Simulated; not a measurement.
# Band extrema and thermoelectric coefficients of AlGaN2 (alloy, x = 0.5, one random ordering in a cell of 16 atoms, cell built by hand)

Aim: where do the bands of AlGaN2 (alloy, x = 0.5, one random ordering in a cell of 16 atoms, cell built by hand) have their extrema, how heavy are electrons and holes, and what Seebeck coefficient follows?

Main program and level: unnamed code; DFT r2SCAN, scalar-relativistic, plane waves, PAW; PAW set soft_1.

The structure was built from a prototype and need not be the compound's stable phase.

## (1) The starting structure

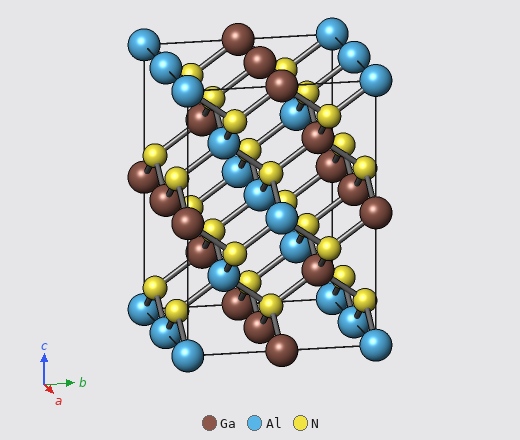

Start, viewed slightly off an axis; gallium brown, aluminium blue, nitrogen yellow. This picture shows the conventional cell, with its axes. Some periodic images of atoms are drawn too.

Structure file:

```xyz
16
Lattice="-3.1396 3.1396 4.4400 3.1396 -3.1396 4.4400 3.1396 3.1396 -4.4400" Properties=species:S:1:pos:R:3 pbc="T T T"
Ga    1.5698    1.5698   -2.2200
Ga    0.0000    3.1396    0.0000
Al    0.0000    0.0000    0.0000
Al   -1.5698    1.5698    2.2200
Al    1.5698   -1.5698    2.2200
Ga    0.0000    0.0000    4.4400
Al    3.1396    0.0000    0.0000
Ga    1.5698    1.5698    2.2200
N     3.1396   -1.5698    3.3300
N     1.5698    0.0000    5.5500
N     4.7093    0.0000    1.1100
N     3.1396    1.5698    3.3300
N     3.1396    1.5698   -1.1100
N     1.5698    3.1396    1.1100
N     1.5698    0.0000    1.1100
N     0.0000    1.5698    3.3300
```

## (2) A first look on a coarse mesh

A cheap first run: it tells metal from semiconductor and sets the mesh and the occupations of what follows.

Contents of input.yaml:

```yaml
crystal:
  lattice:
    - [-3.139554, 3.139554, 4.44]
    - [3.139554, -3.139554, 4.44]
    - [3.139554, 3.139554, -4.44]
  atoms:
    - { symbol: Ga, position: [0.0, 0.0, 0.5] }
    - { symbol: Ga, position: [0.5, 0.0, 0.5] }
    - { symbol: Al, position: [0.0, 0.0, 0.0] }
    - { symbol: Al, position: [0.5, 0.0, 0.0] }
    - { symbol: Al, position: [0.0, 0.5, 0.0] }
    - { symbol: Ga, position: [0.5, 0.5, 0.0] }
    - { symbol: Al, position: [0.0, 0.5, 0.5] }
    - { symbol: Ga, position: [0.5, 0.5, 0.5] }
    - { symbol: "N", position: [0.125, 0.875, 0.25] }
    - { symbol: "N", position: [0.625, 0.875, 0.25] }
    - { symbol: "N", position: [0.125, 0.875, 0.75] }
    - { symbol: "N", position: [0.625, 0.875, 0.75] }
    - { symbol: "N", position: [0.125, 0.375, 0.75] }
    - { symbol: "N", position: [0.625, 0.375, 0.75] }
    - { symbol: "N", position: [0.125, 0.375, 0.25] }
    - { symbol: "N", position: [0.625, 0.375, 0.25] }
kpoints:
  mp_grid: { grid: [4, 4, 4] }
hamiltonian:
  xc: r2scan
  pseudopotentials: { kind: paw, paw: { folder: soft_1 } }
scf:
  occupations: { method: gaussian, width: 0.1 }
output:
  forces: true
  stress: true
  eigenvalues: true
basis:
  ecutwfc: 600.0
```

Started as:

```console
$ dft run input.yaml --threads 4 --pin off --max-ram 10240MiB --backend cpu --events-out ev --progress --plain --runs-dir out
```

Numbers of over 12 decimals in the logs are rounded to 6 here.

Log:

```text
Engine: dft, x86_64-unknown-linux-gnu
Pseudopotentials: kind: paw
Pseudopotential: Ga, paw, valence charge 13, recommended cutoff 500 eV (meta_gga), soft_1/Ga.paw
Pseudopotential: Al, paw, valence charge 3, recommended cutoff 500 eV (meta_gga), soft_1/Al.paw
Pseudopotential: N, paw, valence charge 5, recommended cutoff 500 eV (meta_gga), soft_1/N.paw
Functional definition: r2SCAN
  parameter k0 = 0.174
  parameter k1 = 0.065
  parameter a1 = 4.9479
  exchange = r2scan_x(k0 = k0, k1 = k1, a1 = a1)
  correlation = r2scan_c
Crystal: 16 atoms, lattice volume = 175.057 Å³
Basis set: ecut = 600 eV, 5817 PW (Γ), exchange–correlation on 216×216×216 points (64 copies of the dense FFT grid, shifted against one another)
Bands: 68, of which v1, the nominal top of the filled ones, is band 52 counted from 1 (51 counted from 0)
Symmetry: 4 space group operations
Space group: Ima2 (ITA 46), of the structure as read, at distance tolerance 5.6e-5 Å
k-points: 18 of 64 (time reversal used)
Non-local potential: Ga, projectors of the file, l = 0: 2, l = 1: 2, l = 2: 3, l = 3: 1
Non-local potential: Al, projectors of the file, l = 0: 2, l = 1: 2, l = 2: 1
Non-local potential: N, projectors of the file, l = 0: 2, l = 1: 2, l = 2: 1
PAW form: soft (Blöchl's): semilocal exchange-correlation on the pseudo side does not see the compensation charge
PAW frozen core: Ga, regenerated for the run's functional (the file was generated under x = pbe(κ = 0.804, μ = 0.219515), c = pbe(β = 0.066725))
PAW frozen core: Al, regenerated for the run's functional (the file was generated under x = pbe(κ = 0.804, μ = 0.219515), c = pbe(β = 0.066725))
PAW frozen core: N, regenerated for the run's functional (the file was generated under x = pbe(κ = 0.804, μ = 0.219515), c = pbe(β = 0.066725))
PAW one-centre angular grid: Ga, 590 points (default); XC on 160 Gauss nodes
PAW one-centre angular grid: Al, 302 points (default); XC on 160 Gauss nodes
PAW one-centre angular grid: N, 302 points (default); XC on 160 Gauss nodes
Initial density: superposition of atomic densities (chi_scale 0.1, normalization cell, long waves kept (reshape's long-wave potential 0.09 eV rms))
Initial wavefunctions: pseudopotential atomic-orbital guess
Functional: x = r2scan, c = r2scan; τ floored in thin density (d = 2e-4 eV/Å³)
SCF iter   1: F=—  HF=-20424.840415 eV  |F-HF|=—  |Δ(HF+E_count)|=         —  Δρ=1.27e-1  dr2=2.71e1  dr2_τ=3.05e0  ethr=3.10e-3  ⟨swp⟩=6.9  Hψ=4893  notcnv=0  defer=19
preconditioner: auto → Resta (q_TF=auto, 2.501 Å⁻¹)  ε∞=3.7  [insulator: Δε(μ)=3.996 eV  Ē_g=17.537 eV  σ=0.100 eV  W_gap=1.00  n_scr=58 (ndim 8)  ℏωp=28.6 eV  f_vac=0.000  D(μ)=0.00/eV (n_scr^D=0)  ε∞_Penn≈3.7]
SCF iter   2: F=—  HF=-20418.618653 eV  |F-HF|=—  |Δ(HF+E_count)|=    6.22e0  Δρ=5.12e-2  dr2=2.90e0  dr2_τ=4.74e-1  ethr=3.10e-3  ⟨swp⟩=3.0  Hψ=2570  notcnv=0  defer=182
SCF iter   3: F=—  HF=-20419.019528 eV  |F-HF|=—  |Δ(HF+E_count)|=   4.01e-1  Δρ=2.10e-2  dr2=5.67e-1  dr2_τ=3.28e-2  ethr=2.78e-3  ⟨swp⟩=2.0  Hψ=1148  notcnv=0  defer=74
automatic band count: iteration 3 solves 62 bands in place of 68: the levels show a gap, and the empty bands left out lie too high to hold charge; the band table lists the bands solved (type scf.n_extra_bands for more)
SCF iter   4: F=—  HF=-20419.021165 eV  |F-HF|=—  |Δ(HF+E_count)|=   1.64e-3  Δρ=3.94e-3  dr2=1.27e-2  dr2_τ=9.60e-4  ethr=5.45e-4  ⟨swp⟩=3.0  Hψ=2084  notcnv=0  defer=38
automatic band count: iteration 4 solves 60 bands in place of 62: the levels show a gap, and the empty bands left out lie too high to hold charge; the band table lists the bands solved (type scf.n_extra_bands for more)
SCF iter   5: F=—  HF=-20419.027526 eV  |F-HF|=—  |Δ(HF+E_count)|=   6.36e-3  Δρ=8.83e-4  dr2=1.69e-3  dr2_τ=1.20e-4  ethr=1.22e-5  ⟨swp⟩=2.4  Hψ=1911  notcnv=0  defer=38
SCF iter   6: F=—  HF=-20419.027245 eV  |F-HF|=—  |Δ(HF+E_count)|=   2.82e-4  Δρ=3.14e-4  dr2=1.69e-4  dr2_τ=1.55e-5  ethr=1.62e-6  ⟨swp⟩=2.0  Hψ=1871  notcnv=0  defer=38
SCF iter   7: F=—  HF=-20419.027227 eV  |F-HF|=—  |Δ(HF+E_count)|=   1.75e-5  Δρ=7.48e-5  dr2=6.61e-6  dr2_τ=5.94e-7  ethr=1.63e-7  ⟨swp⟩=2.0  Hψ=1978  notcnv=0  defer=38
SCF iter   8: F=—  HF=-20419.027184 eV  |F-HF|=—  |Δ(HF+E_count)|=   4.30e-5  Δρ=3.32e-5  dr2=1.54e-6  dr2_τ=9.22e-8  ethr=6.35e-9  ⟨swp⟩=2.0  Hψ=2011  notcnv=0  defer=38
SCF iter   9: F=—  HF=-20419.027183 eV  |F-HF|=—  |Δ(HF+E_count)|=   9.61e-7  Δρ=1.00e-5  dr2=1.53e-7  dr2_τ=1.47e-8  ethr=1.48e-9  ⟨swp⟩=2.0  Hψ=1978  notcnv=0  defer=38
SCF iter  10: F=-20419.027183 eV  HF=-20419.027183 eV  |F-HF|=9.40e-9  |Δ(HF+E_count)|=   1.31e-8  Δρ=2.95e-6  dr2=1.05e-8  dr2_τ=4.43e-10  ethr=9.62e-11  ⟨swp⟩=9.1  Hψ=4812  notcnv=0
SCF 1 converged in 10 iterations: F = -20419.027183 eV  dr2 = 1.05e-8
  greatest PAW one-centre occupation: 0.994 electrons in one spin orbital (limit 2), on the Ga atom at site 0 (counted from 0), in its partial waves of l = 2
SCF converged after 10 iterations
Free energy (F): -20419.027183 eV
Harris-Foulkes:  -20419.027183 eV  (|F-HF|=9.40e-9)
Internal energy: -20419.027183 eV  (E = F + TS)
E sigma→0 (E₀):  -20419.027183 eV
Fermi energy:    9.826225 eV
--- Per-component energies (eV) ---
  E_band       = -49.084500
  E_kinetic    = 1591.008446
  E_local      = -8001.873701  (includes V_loc(G=0)·N_el)
  E_nonlocal   = -37.640358
  E_hartree    = 4641.726652
  E_xc         = -848.174864
  E_vxc        = -1031.214384  (∫ρ·V_xc dr)
  E_paw        = -10986.186236  (= ΣΔE_a)
  E_vpaw       = -1908.562929  (= ΣTr[D̂ρ^β])
  E_aug_tail   = 0.000111  (compensation charges beyond the density's cutoff)
  E_vtau       = 55.742632  (kinetic-family band-sum trace: ∫τ·v_τ [+ j·A + Jᵃ·Aᵃ] dr)
  E_ewald      = -6774.798022
  E_core_change = -3.089212  (= ΣΔE_core)
  E_smearing   = -0.000000  (= −TS)
  E_closure    = -0.000000  (closes the sum)
  Σ components = -20419.027183   (vs F -20419.027183, Δ=0.00e0)
--- Forces (eV/Å), atoms counted from 1 ---
  atom   1  Ga     0.00000000     0.03706095     0.00036418
  atom   2  Ga     0.00000000     0.00000000    -0.02803677
  atom   3  Al     0.00000000     0.00000000     0.04563524
  atom   4  Al     0.00000000    -0.06607230    -0.00030995
  atom   5  Al     0.00000000     0.06607230    -0.00030995
  atom   6  Ga     0.00000000     0.00000000    -0.02803677
  atom   7  Al     0.00000000     0.00000000     0.04563524
  atom   8  Ga     0.00000000    -0.03706095     0.00036418
  atom   9  N     -0.87850801    -0.86779950    -0.00061438
  atom  10  N      0.00000000    -0.86739521     0.60577924
  atom  11  N      0.00000000     0.88981142    -0.62220914
  atom  12  N      0.87850801     0.86779950    -0.00061438
  atom  13  N      0.87850801    -0.86779950    -0.00061438
  atom  14  N      0.00000000     0.86739521     0.60577924
  atom  15  N      0.00000000    -0.88981142    -0.62220914
  atom  16  N     -0.87850801     0.86779950    -0.00061438
  max |Σ_I F_I| component: 1.19e-5 eV/Å
--- Stress (GPa, compression-positive) ---
       -0.503457       0.000000       0.000000
        0.000000      -0.580518       0.000000
        0.000000       0.000000      -0.468807
  P = ⅓ Tr σ = -0.5176 GPa (-5.176 kbar)
--- Band table (eV; the first three rows and the last of 18) ---
  k-point 0: bands = [... 48 lower, 7.4872, 8.1354, 8.1737, 8.1752, 11.4758, 11.9754, 11.9848, 12.0056, ... 4 higher]
  k-point 1: bands = [... 48 lower, 7.3463, 7.4106, 7.7695, 7.7791, 12.6878, 12.8745, 13.2243, 13.2381, ... 4 higher]
  k-point 2: bands = [... 48 lower, 7.2431, 7.3296, 7.3304, 7.4238, 13.9559, 13.9562, 14.8283, 14.8297, ... 4 higher]
  k-point 17: bands = [... 48 lower, 7.2460, 7.3185, 7.3224, 7.4422, 13.9479, 13.9520, 14.8212, 14.8465, ... 4 higher]
```

The job ended after 26 s (4 threads of Intel Xeon at 2.50GHz (Skylake/Cascade Lake), shared host; peak memory 1.3 GiB; 93 s of CPU time).

This step gave:

```yaml
free_energy: -20419.0272 eV
pressure: -0.5176 GPa
energy_per_atom: -1276.1892 eV
volume_per_atom: 10.94 Å³/atom
vbm_k: 0, 0, 0
cbm_k: 0, 0, 0
gap_on_the_ground_state_mesh: 3.301 eV
direct_gap_on_the_ground_state_mesh: 3.301 eV
```

Force by atom:

```tsv
atom	x (eV/Å)	y (eV/Å)	z (eV/Å)	size
Ga1	0.00	0.04	0.00	0.04
Ga2	0.00	0.00	-0.03	0.03
Al3	0.00	0.00	0.05	0.05
Al4	0.00	-0.07	0.00	0.07
Al5	0.00	0.07	0.00	0.07
Ga6	0.00	0.00	-0.03	0.03
Al7	0.00	0.00	0.05	0.05
Ga8	0.00	-0.04	0.00	0.04
N9	-0.88	-0.87	0.00	1.23
N10	0.00	-0.87	0.61	1.06
N11	0.00	0.89	-0.62	1.09
N12	0.88	0.87	0.00	1.23
N13	0.88	-0.87	0.00	1.23
N14	0.00	0.87	0.61	1.06
N15	0.00	-0.89	-0.62	1.09
N16	-0.88	0.87	0.00	1.23
```

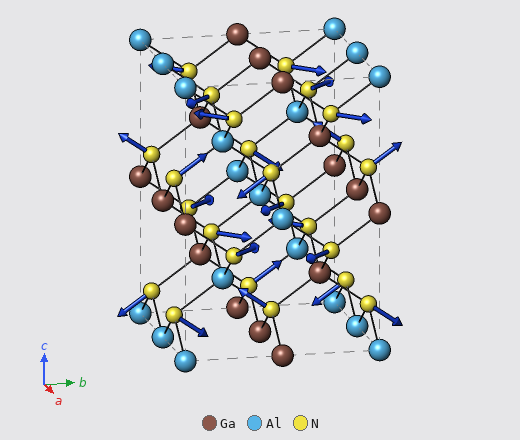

Force as arrows, the longest 1.23 eV/Å. Some periodic images of atoms are drawn too.

The cell starts near rest (-0.5 GPa), and the mesh shows a gap of 3.30 eV.

(Continued in part 2 of 4.)

[Launcher and loader lines and one remark on files are left out of these logs.]

[Logs are printed without paths, hosts, clocks, repeated set-up lines and the standing remarks that a program may print on its own settings, such as how far it seeks lower states.]

[Hosts, paths, dates, database ids (printed as entryN), source tags and the programs' standing remarks are cut or masked in the printed files.]
